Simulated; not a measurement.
# Phonons of HfInB in the AlB2 type

The plan: relax HfInB in the AlB2 type, check its phonons, and, if the lattice is stable, compute its Eliashberg function and ρ(T).

Calculated with an electronic-structure code; DFT LDA, scalar-relativistic, plane waves, PAW; PAW set soft_1.

The structure was built from a prototype and need not be the compound's stable phase.

### Step 1. The starting structure

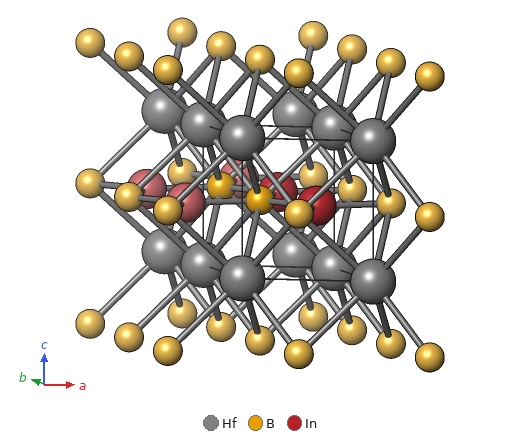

Start, viewed slightly off an axis; hafnium grey, boron orange, indium red. 1×2×1 cells are drawn. Some periodic images of atoms are drawn too.

Structure file:

```cif
data_structure
_symmetry_space_group_name_H-M 'P 1'
_symmetry_Int_Tables_number 1
_cell_length_a 3.9383
_cell_length_b 3.9383
_cell_length_c 4.1353
_cell_angle_alpha 90.000
_cell_angle_beta 90.000
_cell_angle_gamma 120.000
_cell_volume 55.55
loop_
_atom_site_label
_atom_site_type_symbol
_atom_site_fract_x
_atom_site_fract_y
_atom_site_fract_z
_atom_site_occupancy
Hf1 Hf 0.00000 0.00000 0.00000 1
B2 B 0.33333 0.66667 0.50000 1
In3 In 0.66667 0.33333 0.50000 1
```

### Step 2. Rough relaxation

The start is far from rest, so a relaxation with loose thresholds does the first part.

The input, input.yaml:

```yaml
crystal:
  lattice:
    - [3.93834, 0.0, 0.0]
    - [-1.96917, 3.4107, 0.0]
    - [0.0, 0.0, 4.13526]
  atoms:
    - { symbol: Hf, position: [0.0, 0.0, 0.0] }
    - { symbol: B, position: [0.33333333, 0.66666667, 0.5] }
    - { symbol: In, position: [0.66666667, 0.33333333, 0.5] }
kpoints:
  mp_grid: { grid: [6, 6, 6] }
hamiltonian:
  xc: lda
  pseudopotentials: { kind: paw, paw: { folder: soft_1 }, xc_functional: pbe }
scf:
  occupations: { method: gaussian, width: 0.1 }
output:
  forces: true
  stress: true
  eigenvalues: true
relax:
  adjacent_minimum: "off"
  f_tol: 0.05
  max_steps: 80
  cell: { stress_tol: 0.5 }
```

The run is started by

```bash
$ dft run input.yaml --threads 4 --pin off --max-ram 12288MiB --backend cpu --events-out ev --progress --plain --runs-dir out
```

Numbers of over 12 decimals in the logs are rounded to 6 here.

Log:

```text
The last accepted step is kept in <dir> (removed where the run ends without a failure and the disk answers)
Engine: dft, x86_64-unknown-linux-gnu
Pseudopotentials: kind: paw
Pseudopotential: Hf, paw, valence charge 26, recommended cutoff 420 eV (normal), soft_1/Hf.paw
Pseudopotential: B, paw, valence charge 3, recommended cutoff 420 eV (normal), soft_1/B.paw
Pseudopotential: In, paw, valence charge 13, recommended cutoff 420 eV (normal), soft_1/In.paw
Functional definition: SPW92
  exchange = slater_x
  correlation = pw_c
Crystal: 3 atoms, lattice volume = 55.547 Å³
Basis set: ecut = 420 eV, 1105 PW (Γ)
Bands: 26, of which v1, the nominal top of the filled ones, is band 21 counted from 1 (20 counted from 0)
Symmetry: 12 space group operations
Space group: P-6m2 (ITA 187), of the structure as read, at distance tolerance 3.8e-5 Å
k-points: 28 of 216 (time reversal used)
Non-local potential: Hf, projectors of the file, l = 0: 3, l = 1: 2, l = 2: 2, l = 3: 3
Non-local potential: B, projectors of the file, l = 0: 2, l = 1: 2, l = 2: 1
Non-local potential: In, projectors of the file, l = 0: 2, l = 1: 2, l = 2: 2, l = 3: 1
PAW form: soft (Blöchl's): semilocal exchange-correlation on the pseudo side does not see the compensation charge
PAW frozen core: Hf, regenerated for the run's functional, and the local potential with it (the file was generated under x = pbe(κ = 0.804, μ = 0.219515), c = pbe(β = 0.066725))
PAW frozen core: B, regenerated for the run's functional, and the local potential with it (the file was generated under x = pbe(κ = 0.804, μ = 0.219515), c = pbe(β = 0.066725))
PAW frozen core: In, regenerated for the run's functional, and the local potential with it (the file was generated under x = pbe(κ = 0.804, μ = 0.219515), c = pbe(β = 0.066725))
PAW one-centre angular grid: Hf, 590 points (default); XC on 64 Gauss nodes
PAW one-centre angular grid: B, 110 points (default); XC on 64 Gauss nodes
PAW one-centre angular grid: In, 590 points (default); XC on 64 Gauss nodes
Initial density: superposition of atomic densities (chi_scale 0.1, normalization cell, long waves kept (reshape's long-wave potential 0.00 eV rms))
Initial wavefunctions: pseudopotential atomic-orbital guess
Functional: x = slater, c = lda
SCF iter   1: F=—  HF=-21083.760971 eV  |F-HF|=—  |Δ(HF+E_count)|=         —  Δρ=4.74e-2  dr2=1.98e0  ethr=3.10e-3  ⟨swp⟩=5.0  Hψ=2711  notcnv=0
preconditioner: auto → Resta (q_TF=auto, 2.604 Å⁻¹)  ε∞=6.3  [insulator: Δε(μ)=0.422 eV  Ē_g=12.566 eV  σ=0.100 eV  W_gap=0.77  n_scr=20 (ndim 8)  ℏωp=29.1 eV  f_vac=0.000  D(μ)=0.55/eV (n_scr^D=0)  ε∞_Penn≈6.3]
SCF iter   2: F=—  HF=-21083.166239 eV  |F-HF|=—  |Δ(HF+E_count)|=   5.95e-1  Δρ=1.91e-2  dr2=2.18e-1  ethr=3.10e-3  ⟨swp⟩=2.1  Hψ=1547  notcnv=0  defer=22
SCF iter   3: F=—  HF=-21083.126968 eV  |F-HF|=—  |Δ(HF+E_count)|=   3.93e-2  Δρ=7.94e-3  dr2=2.61e-2  ethr=5.20e-4  ⟨swp⟩=2.0  Hψ=1283  notcnv=0  defer=22
SCF iter   4: F=—  HF=-21083.125289 eV  |F-HF|=—  |Δ(HF+E_count)|=   1.68e-3  Δρ=1.78e-3  dr2=1.89e-3  ethr=6.21e-5  ⟨swp⟩=2.0  Hψ=1066  notcnv=0  defer=22
SCF iter   5: F=—  HF=-21083.123022 eV  |F-HF|=—  |Δ(HF+E_count)|=   2.27e-3  Δρ=5.75e-4  dr2=1.96e-4  ethr=4.51e-6  ⟨swp⟩=2.0  Hψ=1296  notcnv=0  defer=22
SCF iter   6: F=—  HF=-21083.122990 eV  |F-HF|=—  |Δ(HF+E_count)|=   3.16e-5  Δρ=1.25e-4  dr2=8.52e-6  ethr=4.67e-7  ⟨swp⟩=2.0  Hψ=1265  notcnv=0  defer=22
SCF iter   7: F=—  HF=-21083.122971 eV  |F-HF|=—  |Δ(HF+E_count)|=   1.92e-5  Δρ=3.67e-5  dr2=7.35e-7  ethr=2.03e-8  ⟨swp⟩=2.2  Hψ=958  notcnv=0  defer=22
SCF iter   8: F=—  HF=-21083.122970 eV  |F-HF|=—  |Δ(HF+E_count)|=   4.05e-7  Δρ=8.74e-6  dr2=4.31e-8  ethr=2.38e-10  ⟨swp⟩=9.1  Hψ=3509  notcnv=0
SCF iter   9: F=-21083.122970 eV  HF=-21083.122970 eV  |F-HF|=7.66e-9  |Δ(HF+E_count)|=   2.05e-9  Δρ=2.73e-6  dr2=4.83e-9  ethr=1.03e-10  ⟨swp⟩=4.0  Hψ=2457  notcnv=0
SCF 1 converged in 9 iterations: F = -21083.122970 eV  dr2 = 4.83e-9
  greatest PAW one-centre occupation: 0.998 electrons in one spin orbital (limit 2), on the Hf atom at site 0 (counted from 0), in its partial waves of l = 3
relax step   1: F+E_penalty+E_count = -21083.12297041 eV  Δ(F+E_penalty+E_count) = +0.000e0 eV  max|allowed force component| = 1.203e-16 eV/Å  Δτ_max = 0.0000 Å  P = -17.765 GPa  Ω = 55.547 Å³  (9 SCF iters, dr2 threshold 1.00e-7 eV, accepted)
Crystal: 3 atoms, lattice volume = 50.043 Å³
Basis set: ecut = 420 eV, 961 PW (Γ)
Initial density: handed on by an earlier stage of this run
Initial wavefunctions: those handed on with the density
iter 1 solved again at ethr=1.12e-4 eV; its pass at ethr=3.10e-3 eV (dr2=4.70e-2 eV) is discarded
SCF iter   1: F=—  HF=-21083.660040 eV  |F-HF|=—  |Δ(HF+E_count)|=         —  Δρ=7.44e-3  dr2=4.73e-2  ethr=1.12e-4  ⟨swp⟩=1.9  Hψ=4160  notcnv=0
preconditioner: auto → Resta (q_TF=auto, 2.650 Å⁻¹)  ε∞=5.1  [insulator: Δε(μ)=0.340 eV  Ē_g=16.493 eV  σ=0.100 eV  W_gap=0.75  n_scr=20 (ndim 8)  ℏωp=33.2 eV  f_vac=0.000  D(μ)=0.51/eV (n_scr^D=0)  ε∞_Penn≈5.1]
SCF iter   2: F=—  HF=-21083.644884 eV  |F-HF|=—  |Δ(HF+E_count)|=   1.52e-2  Δρ=3.12e-3  dr2=7.92e-3  ethr=1.12e-4  ⟨swp⟩=2.0  Hψ=1228  notcnv=0
SCF iter   3: F=—  HF=-21083.641838 eV  |F-HF|=—  |Δ(HF+E_count)|=   3.05e-3  Δρ=8.45e-4  dr2=3.48e-4  ethr=1.89e-5  ⟨swp⟩=2.4  Hψ=1248  notcnv=0
SCF iter   4: F=—  HF=-21083.641701 eV  |F-HF|=—  |Δ(HF+E_count)|=   1.37e-4  Δρ=3.43e-4  dr2=5.49e-5  ethr=8.29e-7  ⟨swp⟩=2.0  Hψ=1315  notcnv=0
SCF iter   5: F=—  HF=-21083.641633 eV  |F-HF|=—  |Δ(HF+E_count)|=   6.80e-5  Δρ=1.11e-4  dr2=4.36e-6  ethr=1.31e-7  ⟨swp⟩=2.0  Hψ=1315  notcnv=0
SCF iter   6: F=-21083.641632 eV  HF=-21083.641632 eV  |F-HF|=1.04e-7  |Δ(HF+E_count)|=   7.23e-7  Δρ=1.68e-5  dr2=1.05e-7  ethr=7.14e-10  ⟨swp⟩=5.5  Hψ=4304  notcnv=0
SCF 2 converged in 6 iterations: F = -21083.641632 eV  dr2 = 1.05e-7
relax step   2: F+E_penalty+E_count = -21083.64163225 eV  Δ(F+E_penalty+E_count) = -5.187e-1 eV  max|allowed force component| = 1.804e-16 eV/Å  Δτ_max = 0.0000 Å  P = -9.230 GPa  Ω = 50.043 Å³  energy of the carried Pulay correction = +1.342e-3 eV  (6 SCF iters, dr2 threshold 3.00e-7 eV, accepted)
Crystal: 3 atoms, lattice volume = 46.493 Å³
Basis set: ecut = 420 eV, 901 PW (Γ)
iter 1 solved again at ethr=6.76e-5 eV; its pass at ethr=3.10e-3 eV (dr2=2.84e-2 eV) is discarded
SCF iter   1: F=—  HF=-21083.833264 eV  |F-HF|=—  |Δ(HF+E_count)|=         —  Δρ=5.97e-3  dr2=2.88e-2  ethr=6.76e-5  ⟨swp⟩=2.0  Hψ=5023  notcnv=0
preconditioner: auto → Resta (q_TF=auto, 2.682 Å⁻¹)  ε∞=5.2  [insulator: Δε(μ)=0.301 eV  Ē_g=16.777 eV  σ=0.100 eV  W_gap=0.73  n_scr=20 (ndim 8)  ℏωp=34.4 eV  f_vac=0.000  D(μ)=0.56/eV (n_scr^D=0)  ε∞_Penn≈5.2]
SCF iter   2: F=—  HF=-21083.824014 eV  |F-HF|=—  |Δ(HF+E_count)|=   9.25e-3  Δρ=3.04e-3  dr2=7.12e-3  ethr=6.76e-5  ⟨swp⟩=2.0  Hψ=991  notcnv=0
SCF iter   3: F=—  HF=-21083.821442 eV  |F-HF|=—  |Δ(HF+E_count)|=   2.57e-3  Δρ=6.79e-4  dr2=1.25e-4  ethr=1.70e-5  ⟨swp⟩=2.0  Hψ=1213  notcnv=0
SCF iter   4: F=—  HF=-21083.821458 eV  |F-HF|=—  |Δ(HF+E_count)|=   1.57e-5  Δρ=3.81e-4  dr2=5.98e-5  ethr=2.98e-7  ⟨swp⟩=3.0  Hψ=1765  notcnv=0
SCF iter   5: F=—  HF=-21083.821374 eV  |F-HF|=—  |Δ(HF+E_count)|=   8.38e-5  Δρ=1.09e-4  dr2=4.38e-6  ethr=1.42e-7  ⟨swp⟩=3.0  Hψ=1602  notcnv=0
SCF iter   6: F=—  HF=-21083.821372 eV  |F-HF|=—  |Δ(HF+E_count)|=   2.34e-6  Δρ=4.17e-5  dr2=7.20e-7  ethr=1.04e-8  ⟨swp⟩=2.9  Hψ=1488  notcnv=0
SCF iter   7: F=-21083.821371 eV  HF=-21083.821371 eV  |F-HF|=2.98e-8  |Δ(HF+E_count)|=   2.89e-7  Δρ=9.98e-6  dr2=3.54e-8  ethr=7.14e-10  ⟨swp⟩=8.0  Hψ=4321  notcnv=0
SCF 3 converged in 7 iterations: F = -21083.821371 eV  dr2 = 3.54e-8
relax step   3: F+E_penalty+E_count = -21083.82137121 eV  Δ(F+E_penalty+E_count) = -1.797e-1 eV  max|allowed force component| = 7.710e-17 eV/Å  Δτ_max = 0.0000 Å  P = -0.809 GPa  Ω = 46.493 Å³  energy of the carried Pulay correction = +2.270e-3 eV  (7 SCF iters, dr2 threshold 3.00e-7 eV, accepted)
[...]
relax step   4: F+E_penalty+E_count = -21083.83842522 eV  Δ(F+E_penalty+E_count) = -1.705e-2 eV  max|allowed force component| = 1.557e-16 eV/Å  Δτ_max = 0.0000 Å  P = +0.581 GPa  Ω = 45.772 Å³  energy of the carried Pulay correction = +2.449e-3 eV  (7 SCF iters, dr2 threshold 3.00e-7 eV, accepted)
[...]
relax step   5: F+E_penalty+E_count = -21083.83983540 eV  Δ(F+E_penalty+E_count) = -1.410e-3 eV  max|allowed force component| = 2.467e-17 eV/Å  Δτ_max = 0.0000 Å  P = -0.079 GPa  Ω = 46.023 Å³  energy of the carried Pulay correction = +2.383e-3 eV  (5 SCF iters, dr2 threshold 3.00e-7 eV, accepted)
Initial wavefunctions: pseudopotential atomic-orbital guess (no wavefunctions were taken with the density)
iter 1 solved again at ethr=1.73e-8 eV; its pass at ethr=3.10e-3 eV (dr2=7.27e-6 eV) is discarded
SCF iter   1: F=—  HF=-21083.838419 eV  |F-HF|=—  |Δ(HF+E_count)|=         —  Δρ=1.26e-4  dr2=1.05e-6  ethr=1.73e-8  ⟨swp⟩=4.0  Hψ=5282  notcnv=0
preconditioner: auto → Resta (q_TF=auto, 2.687 Å⁻¹)  ε∞=5.2  [insulator: Δε(μ)=0.131 eV  Ē_g=16.874 eV  σ=0.100 eV  W_gap=0.57  n_scr=20 (ndim 8)  ℏωp=34.6 eV  f_vac=0.000  D(μ)=0.47/eV (n_scr^D=0)  ε∞_Penn≈5.2]
SCF iter   2: F=—  HF=-21083.838419 eV  |F-HF|=—  |Δ(HF+E_count)|=   6.31e-7  Δρ=9.03e-5  dr2=1.58e-6  ethr=2.51e-9  ⟨swp⟩=3.0  Hψ=1472  notcnv=0
SCF iter   3: F=—  HF=-21083.838419 eV  |F-HF|=—  |Δ(HF+E_count)|=   2.72e-7  Δρ=4.43e-5  dr2=2.33e-7  ethr=2.51e-9  ⟨swp⟩=2.0  Hψ=1314  notcnv=0
SCF iter   4: F=—  HF=-21083.838419 eV  |F-HF|=—  |Δ(HF+E_count)|=   2.48e-8  Δρ=1.66e-5  dr2=3.32e-8  ethr=5.55e-10  ⟨swp⟩=2.6  Hψ=1246  notcnv=0
SCF iter   5: F=-21083.838419 eV  HF=-21083.838419 eV  |F-HF|=1.89e-10  |Δ(HF+E_count)|=  5.20e-10  Δρ=3.44e-6  dr2=1.63e-9  ethr=7.14e-12  ⟨swp⟩=3.7  Hψ=3358  notcnv=0
SCF 6 converged in 5 iterations: F = -21083.838419 eV  dr2 = 1.63e-9
relax step   6: F+E_penalty+E_count = -21083.83841861 eV  Δ(F+E_penalty+E_count) = +1.417e-3 eV  max|allowed force component| = 2.544e-17 eV/Å  Δτ_max = 0.0000 Å  P = -0.102 GPa  Ω = 46.023 Å³  stress off target by 1.35e-1 GPa  SCF on the basis re-selected at this cell (its energy is not comparable with the rows above)  (5 SCF iters)
basis re-selected at this cell: Δ(F+E_penalty+E_count) = +1.417e-3 eV, ΔP = -0.023 GPa vs the last step (what re-selecting the basis moved, of the pressure what is left beyond the Pulay correction that the steps carried, after the strain that the cell walked since its last selection, with what the two solves' SCF thresholds leave and, on support functions, any second-order correction that the steps lacked; it is no measure of the basis error at this ecutwfc). The dense FFT grid was sized anew with the basis: this SCF ran on 27×27×25 points, the steps before it on 27×27×30, so part of this shift can come from that change (see relax.cell in the input reference). [rest of the remark cut]
SCF converged after 5 iterations
Free energy (F): -21083.838419 eV
Harris-Foulkes:  -21083.838419 eV  (|F-HF|=1.89e-10)
Internal energy: -21083.836078 eV  (E = F + TS)
E sigma→0 (E₀):  -21083.837248 eV
Entropy (-TS):   -0.002340 eV (-0.780 meV/atom)
Fermi energy:    16.816694 eV
--- Per-component energies (eV) ---
  E_band       = 18.947354
  E_kinetic    = 680.687748
  E_local      = -7658.379017  (includes V_loc(G=0)·N_el)
  E_nonlocal   = 409.919722
  E_hartree    = 3658.899063
  E_xc         = -440.492387
  E_vxc        = -386.031545  (∫ρ·V_xc dr)
  E_paw        = -11594.335089  (= ΣΔE_a)
  E_vpaw       = -345.049901  (= ΣTr[D̂ρ^β])
  E_aug_tail   = 0.000188  (compensation charges beyond the density's cutoff)
  E_ewald      = -6142.923763
  E_core_change = 2.787457  (= ΣΔE_core)
  E_smearing   = -0.002340  (= −TS)
  E_closure    = 0.000000  (closes the sum)
  Σ components = -21083.838419   (vs F -21083.838419, Δ=0.00e0)
--- Forces (eV/Å), atoms counted from 1 ---
  atom   1  Hf    -0.00000000     0.00000000     0.00000000
  atom   2  B      0.00000000     0.00000000     0.00000000
  atom   3  In     0.00000000     0.00000000     0.00000000
  max |Σ_I F_I| component: 3.47e-17 eV/Å
--- Stress (GPa, compression-positive) ---
       -0.086168       0.000000       0.000000
        0.000000      -0.086168       0.000000
        0.000000       0.000000      -0.134584
  P = ⅓ Tr σ = -0.1023 GPa (-1.023 kbar)
--- Band table (eV; the first three rows and the last of 28) ---
  k-point 0: bands = [... 17 lower, 14.4524, 14.4524, 15.2406, 15.8477, 18.1498, 18.7819, 18.7819, 19.9360, ... 1 higher]
  k-point 1: bands = [... 17 lower, 13.5515, 14.7704, 14.7704, 16.7498, 17.7457, 17.7457, 18.6232, 20.2144, ... 1 higher]
  k-point 2: bands = [... 17 lower, 11.2804, 15.6664, 15.6664, 16.7919, 16.7919, 18.2055, 18.8786, 18.8786, ... 1 higher]
  k-point 27: bands = [... 17 lower, 9.4924, 12.6525, 13.9463, 13.9875, 18.5757, 20.0423, 20.2783, 20.9686, ... 1 higher]
--- Relaxed structure (5 steps of the walk, 5 accepted, 1 SCFs on fresh bases) ---
  F+E_penalty+E_count = -21083.83841861 eV   max|allowed force component| = 2.544e-17 eV/Å   (the final SCF, on the basis selected at the relaxed cell)
  cell:  # Å, volume = 46.0226 Å³
    - [3.825820, 0, 0.0]
    - [-1.912910, 3.313257, 0.0]
    - [0.0, 0.0, 3.630710]
  atoms:
    - { symbol: Hf, position: [0, 0, 0.0] }
    - { symbol: B, position: [0.333333, 0.666667, 0.500000] }
    - { symbol: In, position: [0.666667, 0.333333, 0.500000] }
```

Wall time 21 s (4 threads of Intel Xeon Platinum 8488C (Sapphire Rapids), shared host); peak memory 0.54 GiB.

Step by step:

```csv
step,energy less that of the first step (eV),largest force component (eV/Å),pressure (GPa),volume (Å³)
1,0.0000,0.0000,-17.76,55.55
2,-0.5187,0.0000,-9.23,50.04
3,-0.6984,0.0000,-0.81,46.49
4,-0.7155,0.0000,0.58,45.77
5,-0.7169,0.0000,-0.08,46.02
6*,-0.7154,0.0000,-0.10,46.02
```

Relaxation steps marked * repeat the geometry before them on a plane-wave basis chosen anew for their cell, so energy and pressure can jump there.

The run keeps the 12 symmetry operations that it works with, so distortions that break them were not tested.

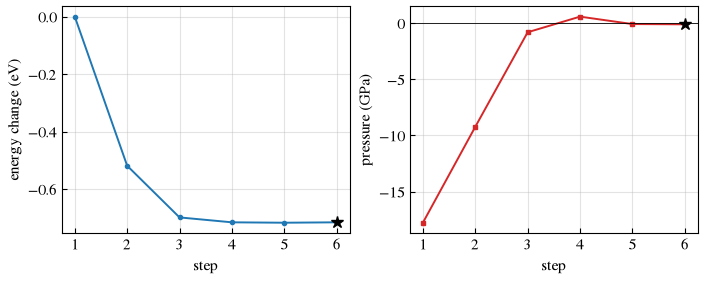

Energy and pressure along the relaxation. Stars mark steps on a basis chosen anew.

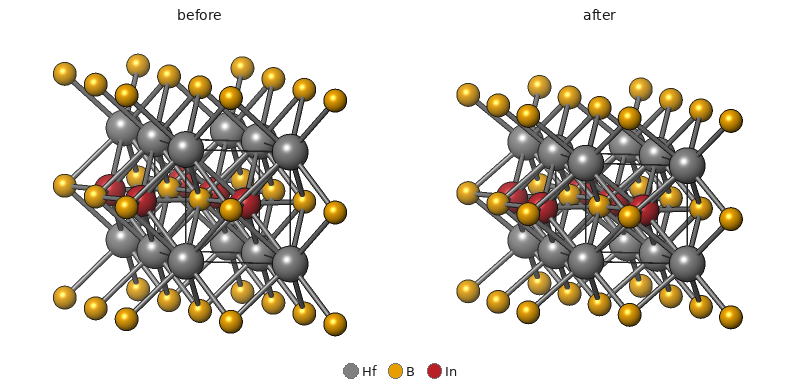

Before and after, at one scale.

```csv
cell as run,before,after,change
a (Å),3.938,3.826,-2.9 %
b (Å),3.938,3.826,-2.9 %
c (Å),4.135,3.631,-12.2 %
volume (Å³/atom),18.52,15.34,-17.1 %
```

Final coordinates:

```cif
data_structure
_symmetry_space_group_name_H-M 'P 1'
_symmetry_Int_Tables_number 1
_cell_length_a 3.8258
_cell_length_b 3.8258
_cell_length_c 3.6307
_cell_angle_alpha 90.000
_cell_angle_beta 90.000
_cell_angle_gamma 120.000
_cell_volume 46.02
loop_
_atom_site_label
_atom_site_type_symbol
_atom_site_fract_x
_atom_site_fract_y
_atom_site_fract_z
_atom_site_occupancy
Hf1 Hf 0.00000 0.00000 0.00000 1
B2 B 0.33333 0.66667 0.50000 1
In3 In 0.66667 0.33333 0.50000 1
```

This step gave:

```
pressure          : -0.1023 GPa
volume per atom   : 15.34 Å³/atom
metallic on mesh  : yes
gap on the k-mesh : 0 eV
```

The largest force is now zero by symmetry and the largest stress component 0.13 GPa.

### Step 3. Relaxing cell and atoms

The structure is brought to rest under this functional.

input.yaml, the sections that differ from step 2:

```yaml
crystal:
  lattice:
    - [3.8258198113, 0.0, 0.0]
    - [-1.9129099056, 3.3132571469, 0.0]
    - [0.0, 0.0, 3.630710176]
  atoms:
    - { symbol: Hf, position: [0.0, 0.0, 0.0] }
    - { symbol: B, position: [0.3333333333, 0.6666666667, 0.5] }
    - { symbol: In, position: [0.6666666667, 0.3333333333, 0.5] }
kpoints:
  mp_grid: { grid: [9, 9, 8] }
relax:
  adjacent_minimum: "off"
  f_tol: 0.005
  max_steps: 80
  cell: { stress_tol: 0.05 }
# hamiltonian, scf, output: as in step 2
```

Log:

```text
[the first part of the log is left out]
  E_paw        = -11594.344346  (= ΣΔE_a)
  E_vpaw       = -345.083121  (= ΣTr[D̂ρ^β])
  E_aug_tail   = 0.000187  (compensation charges beyond the density's cutoff)
  E_ewald      = -6144.444419
  E_core_change = 2.787457  (= ΣΔE_core)
  E_smearing   = -0.001931  (= −TS)
  E_closure    = 0.000000  (closes the sum)
  Σ components = -21083.840082   (vs F -21083.840082, Δ=0.00e0)
[...]
--- Stress (GPa, compression-positive) ---
        0.000629      -0.000000       0.000000
        0.000000       0.000629       0.000000
        0.000000       0.000000      -0.001829
  P = ⅓ Tr σ = -0.0002 GPa (-0.002 kbar)
--- Band table (eV; the first three rows and the last of 60) ---
[...]
--- Relaxed structure (3 steps of the walk, 2 accepted, 1 SCFs on fresh bases) ---
[...]
cell:  # Å, volume = 45.9853 Å³
    - [3.825928, -2.886826247388168e-11, 0]
    - [-1.912964, 3.313351, 0]
    - [0, 0, 3.627563]
  atoms:
    - { symbol: Hf, position: [0, 0, 0] }
    - { symbol: B, position: [0.333333, 0.666667, 0.500000] }
    - { symbol: In, position: [0.666667, 0.333333, 0.500000] }
```

Wall time 20 s (4 threads); peak memory 0.59 GiB; 73 s of CPU time.

Little changed from the start: no atom moved by 0.005 Å and no cell edge by 0.1 %.

This step gave:

```yaml
pressure: -1.91e-4 GPa
volume_per_atom: 15.33 Å³/atom
```

The largest force is now zero by symmetry and the largest stress component 0.0018 GPa.

### Step 4. Tight relaxation

No force is left; the cell is relaxed once more with another smearing and tight thresholds.

input.yaml, the sections that differ from step 3:

```yaml
crystal:
  lattice:
    - [3.8259281103, 0.0, 0.0]
    - [-1.9129640551, 3.3133509366, 0.0]
    - [0.0, 0.0, 3.6275632295]
  atoms:
    - { symbol: Hf, position: [0.0, 0.0, 0.0] }
    - { symbol: B, position: [0.3333333333, 0.6666666667, 0.5] }
    - { symbol: In, position: [0.6666666667, 0.3333333333, 0.5] }
scf:
  occupations: { method: methfessel_paxton, width: 0.2 }
relax:
  adjacent_minimum: "off"
  f_tol: 0.001
  max_steps: 60
  cell: { stress_tol: 0.01 }
# kpoints, hamiltonian, output: as in step 3
```

Log:

```text
[the first part of the log is left out]
  E_paw        = -11594.344175  (= ΣΔE_a)
  E_vpaw       = -345.082276  (= ΣTr[D̂ρ^β])
  E_aug_tail   = 0.000187  (compensation charges beyond the density's cutoff)
  E_ewald      = -6144.460991
  E_core_change = 2.787457  (= ΣΔE_core)
  E_smearing   = 0.001265  (= −TS)
  E_closure    = 0.000000  (closes the sum)
  Σ components = -21083.838747   (vs F -21083.838747, Δ=0.00e0)
[...]
--- Stress (GPa, compression-positive) ---
       -0.000849       0.000000       0.000000
        0.000000      -0.000849      -0.000000
        0.000000      -0.000000      -0.000687
  P = ⅓ Tr σ = -0.0008 GPa (-0.008 kbar)
--- Band table (eV; the first three rows and the last of 60) ---
[...]
--- Relaxed structure (3 steps of the walk, 3 accepted, 1 SCFs on fresh bases) ---
[...]
cell:  # Å, volume = 45.9854 Å³
    - [3.825774, -2.886626997368471e-11, 0]
    - [-1.912887, 3.313218, 0]
    - [0, 0, 3.627860]
  atoms:
    - { symbol: Hf, position: [0, 0, 0] }
    - { symbol: B, position: [0.333333, 0.666667, 0.500000] }
    - { symbol: In, position: [0.666667, 0.333333, 0.500000] }
```

It took 16 s on 4 threads; peak memory 0.57 GiB; 59 s of CPU time.

Little changed from the start: no atom moved by 0.005 Å and no cell edge by 0.1 %.

This step gave:

```yaml
pressure: -7.95e-4 GPa
```

The largest force is now zero by symmetry and the largest stress component 8.5e-4 GPa, small enough for phonons.

(Continued in part 2 of 2.)

[Logs are printed without paths, hosts, clocks, repeated set-up lines and the standing remarks that a program may print on its own settings, such as how far it seeks lower states.]

[Hosts, paths, dates, database ids (printed as entryN), source tags and the programs' standing remarks are cut or masked in the printed files.]
